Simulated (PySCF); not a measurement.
# What a change does: NMR shielding calculation on C$_{8}$H$_{9}$NO

System: C$_{8}$H$_{9}$NO (n-benzylformamide), SMILES O=CNCc1ccccc1.
Method of run 1: GIAO PBE0/pcSseg-1 NMR shielding, non-relativistic, IEF-PCM dimethylsulfoxide (PySCF 2.14.0).

The geometry comes from this level: PBE0-D3(BJ)/def2-SVP. Text and figures count atoms from 1; the logs count them from 0 in places.

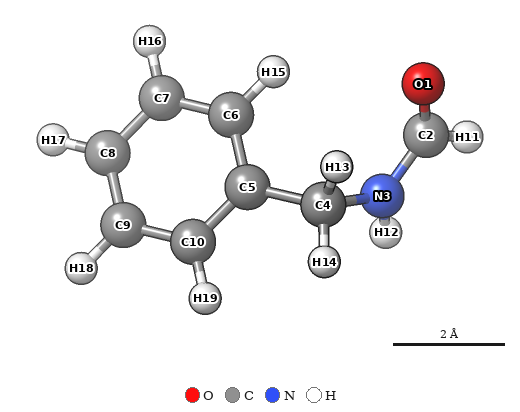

Figure 1. The structure (ball-and-stick view, seen at a tilt; atoms are numbered from 1 in the order of the input).

### The input, run 1
```
{"job": {"kind": "nmr", "xc": "PBE0", "basis": "pcSseg-1", "solvent": "dimethylsulfoxide", "pop": false}, "charge": 0, "multiplicity": 1}
O      3.009086     1.837732     0.156515
C      2.980374     0.869859    -0.570078
N      2.236645    -0.242762    -0.359068
C      1.327818    -0.363182     0.760121
C     -0.113430    -0.112563     0.389860
C     -0.506350     1.153119    -0.064871
C     -1.828482     1.392765    -0.427048
C     -2.777900     0.372873    -0.337693
C     -2.396509    -0.886683     0.117423
C     -1.069737    -1.126332     0.477421
H      3.589590     0.796367    -1.503131
H      2.210509    -0.946044    -1.086423
H      1.662294     0.378923     1.500136
H      1.433896    -1.361467     1.212427
H      0.237655     1.952631    -0.123422
H     -2.123946     2.385010    -0.776803
H     -3.816053     0.562857    -0.620524
H     -3.134201    -1.689329     0.192730
H     -0.773550    -2.116874     0.835553
```

The first line tells a small driver script what to run in PySCF; the rest is the geometry in Å.

Launched with:
```bash
OMP_NUM_THREADS=1 python <driver script> task.json out
```

Hardware: 1 CPU thread, shared host.

### Output (run 1)
```
coarse grid: 16416 points
cycle   1  E = -439.5115576611  dE =  1.707e+00  |g| = 8.071e-01  |ddm| = 4.194e+00
cycle   2  E = -439.2046949426  dE =  3.069e-01  |g| = 1.498e+00  |ddm| = 1.891e+00
cycle   3  E = -439.6365666624  dE = -4.319e-01  |g| = 1.653e-01  |ddm| = 1.339e+00
cycle   4  E = -439.6419327826  dE = -5.366e-03  |g| = 6.425e-02  |ddm| = 1.697e-01
cycle   5  E = -439.6427157991  dE = -7.830e-04  |g| = 1.923e-02  |ddm| = 4.982e-02
cycle   6  E = -439.6427960967  dE = -8.030e-05  |g| = 3.686e-03  |ddm| = 1.572e-02
cycle   7  E = -439.6427988143  dE = -2.718e-06  |g| = 9.879e-04  |ddm| = 3.382e-03
final grid: 160216 points
cycle   8  E = -439.7100589410  dE = -3.302e-05  |g| = 1.148e-02  |ddm| = 4.681e-02
cycle   9  E = -439.7100139377  dE =  4.500e-05  |g| = 1.946e-02  |ddm| = 2.300e-02
cycle  10  E = -439.7100860882  dE = -7.215e-05  |g| = 2.394e-03  |ddm| = 1.445e-02
cycle  11  E = -439.7100873650  dE = -1.277e-06  |g| = 1.839e-04  |ddm| = 2.124e-03
cycle  12  E = -439.7100873692  dE = -4.192e-09  |g| = 1.240e-04  |ddm| = 2.526e-04
cycle  13  E = -439.7100873730  dE = -3.823e-09  |g| = 3.663e-05  |ddm| = 1.440e-04
cycle  14  E = -439.7100873734  dE = -3.427e-10  |g| = 8.595e-06  |ddm| = 4.001e-05
converged SCF energy = -439.7100873734

GIAO shielding tensors (ppm)
atom      isotropic    diamagn.    paramagn.     s11        s22        s33       span
  0 O      -36.699     404.702    -441.401   -318.425   -150.703    359.029    677.454
  1 C       18.342     243.072    -224.731    -72.084     31.721     95.388    167.472
  2 N      109.364     328.277    -218.913    -21.899    155.762    194.230    216.130
  3 C      142.879     245.474    -102.594    112.850    145.697    170.091     57.241
  4 C       36.741     262.171    -225.430    -61.400      2.184    169.439    230.839
  5 C       48.759     252.900    -204.141    -58.369     33.675    170.970    229.338
  6 C       49.447     254.145    -204.698    -62.361     34.020    176.681    239.042
  7 C       50.991     254.479    -203.488    -59.387     34.371    177.989    237.375
  8 C       50.229     254.369    -204.140    -59.739     34.576    175.848    235.587
  9 C       50.175     251.544    -201.369    -55.001     41.980    163.544    218.545
 10 H       23.006      24.335      -1.329     19.195     22.915     26.908      7.713
 11 H       25.462      33.083      -7.621     20.937     26.642     28.807      7.870
 12 H       25.853      31.180      -5.327     23.196     24.986     29.377      6.181
 13 H       27.777      30.521      -2.745     22.063     27.568     33.699     11.636
 14 H       23.395      34.290     -10.895     18.752     22.190     29.242     10.490
 15 H       23.553      30.381      -6.828     20.042     23.914     26.703      6.661
 16 H       23.639      29.204      -5.565     20.321     24.469     26.126      5.804
 17 H       23.615      29.694      -6.078     20.186     24.318     26.342      6.156
 18 H       23.703      32.719      -9.016     20.187     23.042     27.880      7.693
```

For run 2 the input was changed thus:
```diff
-"solvent": "dimethylsulfoxide"
-"pop": false
+"solvent": "chloroform"
+"pop": true
```

How does run 2 compare with run 1?

The total energy of run 2 is 2.8 kcal/mol higher: the change of the electrostatic solvation energy at this fixed geometry, without cavity or dispersion terms. The dipole moment goes from 4.91 to 4.50 D. Of all shieldings, the largest change is that of O1, by −12.8 ppm. The number of SCF iterations is the same.

### Output (run 2)
```
coarse grid: 16416 points
cycle   1  E = -439.5022682326  dE =  1.716e+00  |g| = 8.161e-01  |ddm| = 4.194e+00
cycle   2  E = -439.1508548839  dE =  3.514e-01  |g| = 1.570e+00  |ddm| = 2.024e+00
cycle   3  E = -439.6314091808  dE = -4.806e-01  |g| = 1.729e-01  |ddm| = 1.453e+00
cycle   4  E = -439.6372977571  dE = -5.889e-03  |g| = 6.903e-02  |ddm| = 1.855e-01
cycle   5  E = -439.6382152487  dE = -9.175e-04  |g| = 2.013e-02  |ddm| = 5.540e-02
cycle   6  E = -439.6383023895  dE = -8.714e-05  |g| = 4.282e-03  |ddm| = 1.685e-02
cycle   7  E = -439.6383060687  dE = -3.679e-06  |g| = 1.260e-03  |ddm| = 3.999e-03
final grid: 160216 points
cycle   8  E = -439.7055932483  dE = -3.141e-05  |g| = 1.184e-02  |ddm| = 4.652e-02
cycle   9  E = -439.7055406786  dE =  5.257e-05  |g| = 2.060e-02  |ddm| = 2.428e-02
cycle  10  E = -439.7056219838  dE = -8.131e-05  |g| = 2.491e-03  |ddm| = 1.552e-02
cycle  11  E = -439.7056233674  dE = -1.384e-06  |g| = 2.142e-04  |ddm| = 2.258e-03
cycle  12  E = -439.7056233726  dE = -5.179e-09  |g| = 1.531e-04  |ddm| = 3.073e-04
cycle  13  E = -439.7056233788  dE = -6.174e-09  |g| = 3.711e-05  |ddm| = 1.766e-04
cycle  14  E = -439.7056233791  dE = -3.403e-10  |g| = 9.370e-06  |ddm| = 4.252e-05
converged SCF energy = -439.7056233791

GIAO shielding tensors (ppm)
atom      isotropic    diamagn.    paramagn.     s11        s22        s33       span
  0 O      -49.507     404.090    -453.597   -338.706   -165.577    355.763    694.469
  1 C       19.557     243.199    -223.643    -73.191     37.357     94.504    167.694
  2 N      110.993     328.411    -217.418    -17.145    154.020    196.104    213.248
  3 C      142.629     245.480    -102.851    112.435    145.708    169.745     57.310
  4 C       37.138     262.158    -225.020    -61.015      3.009    169.420    230.435
  5 C       48.468     252.840    -204.372    -58.590     32.701    171.292    229.882
  6 C       49.326     254.219    -204.893    -62.622     34.327    176.272    238.894
  7 C       51.030     254.482    -203.452    -59.419     35.011    177.499    236.918
  8 C       50.564     254.327    -203.764    -59.313     35.673    175.331    234.644
  9 C       50.749     251.883    -201.133    -54.518     44.136    162.631    217.149
 10 H       23.055      24.420      -1.365     19.279     22.896     26.990      7.711
 11 H       25.812      33.420      -7.607     21.303     27.081     29.054      7.751
 12 H       25.753      31.069      -5.316     23.100     24.843     29.315      6.215
 13 H       27.914      30.712      -2.798     22.199     27.767     33.776     11.576
 14 H       23.362      34.194     -10.833     18.705     22.168     29.212     10.506
 15 H       23.604      30.396      -6.792     20.119     23.934     26.757      6.638
 16 H       23.708      29.194      -5.486     20.412     24.499     26.212      5.800
 17 H       23.703      29.705      -6.002     20.282     24.380     26.446      6.164
 18 H       23.834      32.851      -9.016     20.373     23.128     28.003      7.630
```

### The two runs side by side

```csv
quantity,run 1,run 2
outcome,converged,converged
total energy (hartree),−439.710087,−439.705623
HOMO (eV),−7.16,−7.14
LUMO (eV),−0.45,−0.43
dipole moment (D),4.91,4.50
shielding of O1 (ppm),−36.7,−49.5
shielding of C2 (ppm),18.3,19.6
shielding of N3 (ppm),109.4,111.0
shielding of C5 (ppm),36.7,37.1
shielding of C9 (ppm),50.2,50.6
shielding of C10 (ppm),50.2,50.7
shielding of H12 (ppm),25.5,25.8
SCF iterations,14,14
basis functions,215,215
wall time (shared host),53 s,57 s
```

Hardware for the timed runs behind this: one thread of Intel Xeon Platinum 8259CL. The machines were shared with other jobs.
